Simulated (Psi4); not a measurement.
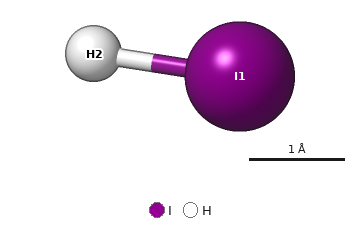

The structure as given in the input (ball-and-stick view, seen at a tilt; atoms are numbered from 1 in the order of the input). Bond lengths as drawn: H–I 1.61 Å.

HI (charge −1): single-point calculation

HI, charge −1, multiplicity 2, computed with HF/def2-TZVPPD, UHF (Psi4 1.11).

The run did not end well. The geometry is that of the parent species in another charge or spin state. The geometry comes from this level: PBE0-D4/def2-TZVP.

## Output
```
=> Loading Basis Set <=

    Name: DEF2-TZVPPD
    Role: ORBITAL
    Keyword: BASIS

    !!!  WARNING: ECP capability is in beta. Please check occupations closely.  !!!

         ---------------------------------------------------------
                                   SCF
                              UHF Reference
                        1 Threads,   1525 MiB Core
         ---------------------------------------------------------

  ==> Geometry <==

    Molecular point group: c1
    Full point group: C_inf_v

    Geometry (in Angstrom), charge = -1, multiplicity = 2:

       Center              X                  Y                   Z               Mass
    ------------   -----------------  -----------------  -----------------  -----------------
         I           -0.010776939451     0.003873331945    -0.005455441494   126.904471900000
         H            1.357023060549    -0.487726668055     0.686944558506     1.007825032230

  Running in c1 symmetry.

  Rotational constants: A = ************  B =      6.50455  C =      6.50455 [cm^-1]
  Rotational constants: A = ************  B = 195001.64278  C = 195001.64278 [MHz]
  Nuclear repulsion =    8.217251164594733

  Charge       = -1
  Multiplicity = 2
  Electrons    = 27
  Nalpha       = 14
  Nbeta        = 13

  ==> Algorithm <==

  SCF Algorithm Type is PK.
  DIIS enabled.
  MOM disabled.
  Fractional occupation disabled.
  Guess Type is SAD.
  Energy threshold   = 1.00e-09
  Density threshold  = 1.00e-08
  Integral threshold = 1.00e-12

  ==> Primary Basis <==

  Basis Set: DEF2-TZVPPD
    Blend: DEF2-TZVPPD
    Number of shells: 26
    Number of basis functions: 76
    Number of Cartesian functions: 87
    Spherical Harmonics?: true
    Max angular momentum: 3

  Core potential: DEF2-TZVPPD
    Number of shells: 4
    Number of ECP primitives: 29
    Number of ECP core electrons: 28
    Max angular momentum: 3

  ==> Integral Setup <==

  Using in-core PK algorithm.
   Calculation information:
      Number of atoms:                   2
      Number of AO shells:              26
      Number of primitives:             43
      Number of atomic orbitals:        87
      Number of basis functions:        76

      Integral cutoff                 1.00e-12
      Number of threads:                 1

  Performing in-core PK
  Using 8564402 doubles for integral storage.
  We computed 61776 shell quartets total.
  Whereas there are 61776 unique shell quartets.

  ==> DiskJK: Disk-Based J/K Matrices <==

    J tasked:                  Yes
    K tasked:                  Yes
    wK tasked:                  No
    Memory [MiB]:             1144
    Schwarz Cutoff:          1E-12

  Minimum eigenvalue in the overlap matrix is 2.1417538019E-03.
  Reciprocal condition number of the overlap matrix is 4.5983940012E-04.
    Using symmetric orthogonalization.

  ==> Pre-Iterations <==

  SCF Guess: Superposition of Atomic Densities via on-the-fly atomic UHF (no occupation information).

   -------------------------
    Irrep   Nso     Nmo
   -------------------------
     A         76      76
   -------------------------
    Total      76      76
   -------------------------

  ==> Iterations <==

                        Total Energy        Delta E     RMS |[F,P]|

   @UHF iter SAD:  -294.40305470948317   -2.94403e+02   0.00000e+00
   @UHF iter   1:  -296.82160164571081   -2.41855e+00   1.09291e-02 DIIS/ADIIS
   @UHF iter   2:  -297.11201045404670   -2.90409e-01   6.63377e-03 DIIS/ADIIS
   @UHF iter   3:  -297.18643783695967   -7.44274e-02   4.12829e-04 DIIS/ADIIS
   @UHF iter   4:  -297.18813478969230   -1.69695e-03   1.86777e-04 DIIS/ADIIS
   @UHF iter   5:  -297.18879409618199   -6.59306e-04   1.25989e-04 DIIS/ADIIS
   @UHF iter   6:  -297.18911726506519   -3.23169e-04   7.30962e-05 DIIS
   @UHF iter   7:  -297.18937662042470   -2.59355e-04   4.13726e-05 DIIS
   @UHF iter   8:  -297.18950094238846   -1.24322e-04   1.66209e-05 DIIS
   @UHF iter   9:  -297.18951851332849   -1.75709e-05   7.21370e-06 DIIS
[... 181 lines of further cycles ...]
   @UHF iter 191:  -297.18949775371846    1.21605e-07   1.30615e-06 DIIS
   @UHF iter 192:  -297.18949743165331    3.22065e-07   1.50617e-06 DIIS
   @UHF iter 193:  -297.18949786800101   -4.36348e-07   1.04540e-06 DIIS
   @UHF iter 194:  -297.18949919705256   -1.32905e-06   1.99217e-06 DIIS
   @UHF iter 195:  -297.18949808744054    1.10961e-06   2.34080e-06 DIIS
   @UHF iter 196:  -297.18949810650139   -1.90608e-08   2.50137e-06 DIIS
   @UHF iter 197:  -297.18949802905132    7.74501e-08   2.36509e-06 DIIS
   @UHF iter 198:  -297.18949772583926    3.03212e-07   2.05092e-06 DIIS
   @UHF iter 199:  -297.18949762479718    1.01042e-07   1.95949e-06 DIIS
   @UHF iter 200:  -297.18949762146804    3.32915e-09   1.95641e-06 DIIS

PsiException: Could not converge SCF iterations in 200 iterations.

  Failed to converge.
```

## Standard output
```
Traceback (most recent call last):
  [frames left out]
psi4.driver.p4util.exceptions.SCFConvergenceError: Could not converge SCF iterations in 200 iterations.
```

This output came from the following input.

## Input (hi_ase.py)
```python
import numpy as np
from ase.calculators.psi4 import Psi4
from ase.io import read

mol = read('hi.xyz')
calc = Psi4(atoms=mol, method='hf', basis='def2-TZVPPD', memory='1600MB', num_threads=1, charge=-1, multiplicity=2, label='psi4-calc', reference='uhf')
calc.psi4.set_options({'puream': True, 'e_convergence': 1e-09, 'd_convergence': 1e-08, 'scf_type': 'pk', 'maxiter': 200})
mol.calc = calc

print(f'energy: {mol.get_potential_energy():.6f} eV')
```

## File hi.xyz
```
2
HI
I     -0.683900     0.245800    -0.346200
H      0.683900    -0.245800     0.346200
```

Run as:
```bash
python hi_ase.py
```

## Outcome

| quantity | value |
| --- | --- |
| outcome | not converged |
| hardware | 1 thread of Intel Xeon @ 2.90GHz (Ice Lake), 64 GiB of memory available, shared host |
| wall time | 11 s |
| peak memory | 0.28 GiB |

## What went wrong

The run did not converge: “psi4.driver.p4util.exceptions.SCFConvergenceError: Could not converge SCF iterations in 200 iterations.” Its last values are not results.
